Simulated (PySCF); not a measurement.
## Electronic structure of C₆H₇NO in real space

```yaml
atoms:
  - { symbol: C, position_ang: [-3.0220, -1.3232, -0.4839] }
  - { symbol: C, position_ang: [-2.1365, -0.6123, -0.1089] }
  - { symbol: C, position_ang: [-1.0496, 0.2583, 0.3102] }
  - { symbol: C, position_ang: [-1.3041, 1.5976, -0.1841] }
  - { symbol: N, position_ang: [-1.5128, 2.6419, -0.5958] }
  - { symbol: C, position_ang: [0.3036, -0.2540, -0.2163] }
  - { symbol: O, position_ang: [1.3232, 0.4638, 0.4304] }
  - { symbol: C, position_ang: [2.6068, 0.1411, -0.0375] }
  - { symbol: H, position_ang: [-3.8030, -1.9519, -0.7919] }
  - { symbol: H, position_ang: [-1.0007, 0.2987, 1.4061] }
  - { symbol: H, position_ang: [0.3578, -0.1176, -1.3084] }
  - { symbol: H, position_ang: [0.3902, -1.3325, -0.0019] }
  - { symbol: H, position_ang: [3.3046, 0.7458, 0.5371] }
  - { symbol: H, position_ang: [2.8278, -0.9227, 0.1154] }
  - { symbol: H, position_ang: [2.7104, 0.3750, -1.1039] }
```

Geometry: GFN2-xTB.

Theory: PBE0/pcSseg-1, SCF density, gas phase, non-relativistic in PySCF 2.14.0.

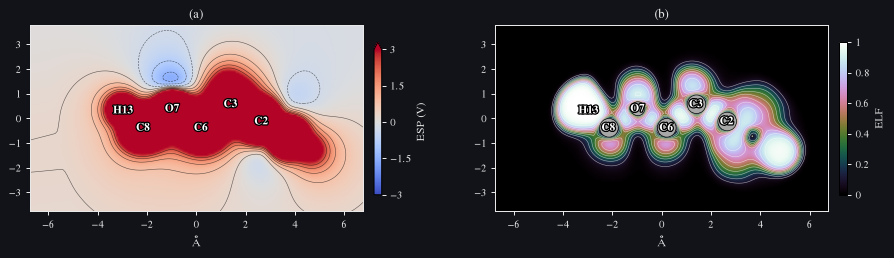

Figure 1. (a) molecular electrostatic potential; (b) electron localisation function on the plane of atoms O7, C8 and H13. Grey discs cover the atomic cores in the ELF map.

### Read the bonding off the picture.

The plane passes through C, O and H nuclei.
C–O (1.40 Å): the ELF peaks at about 0.90 between the atoms; a shared but strongly polarised pair.
The ELF also peaks beside O7, away from the bonds: lone-pair regions.
In this plane, outside the dense part of the molecule, the potential is most negative (−1.5 V) near O7.

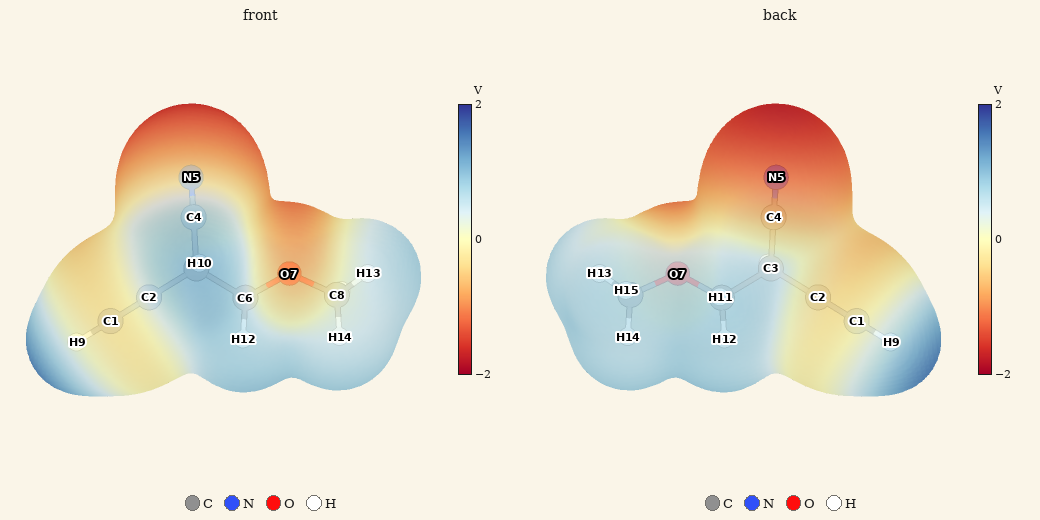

Figure 2. The electrostatic potential painted on the density surface at 0.001 e/bohr³, seen from the front and from behind; red is negative and blue positive.

### Which sites attract a positive test charge, and which a negative one?

A positive charge is drawn to the negative regions and a negative charge to the positive ones. The most negative region (about −1.7 V) lies over N5, the most positive (about +1.5 V) over H9. N5 is a likely acceptor of a hydrogen bond.

### What dipole moment does the calculation give?

Its dipole moment is 4.54 D.

Run time: the PBE0/pcSseg-1 NMR shielding run behind this (15 atoms in its input) needed 24 s (wall time) on one thread of Arm Neoverse V2, with a peak memory of 0.75 GiB. The host was shared, so the time is rough.
